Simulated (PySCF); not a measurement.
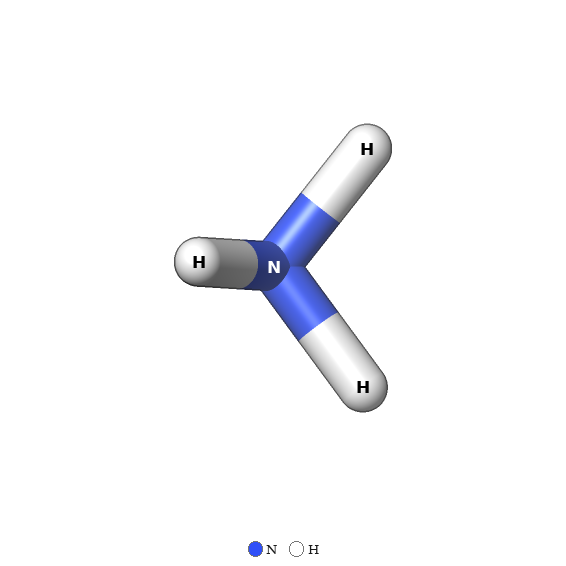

Computed geometry: PBE0-D3(BJ)/def2-SVP optimisation. No frequency run is at hand to confirm it as a minimum. Method: CAM-B3LYP/def2-SVPD, gas phase (PySCF 2.14.0). Excitations: vertical, linear response.

Q: Estimate the mean static polarisability.

A: 13.4 bohr³.

Q: Give the dipole moment at this level.

A: 1.66 D.

Q: What is the lowest vertical singlet excitation?

A: 7.03 eV.

Q: Give the HOMO energy (Kohn–Sham orbital) at this level.

A: −9.32 eV.

Cost: the TDDFT CAM-B3LYP/def2-SVPD run behind this (4 atoms in its input) took 2.1 s of wall time on one thread (processor not recorded).
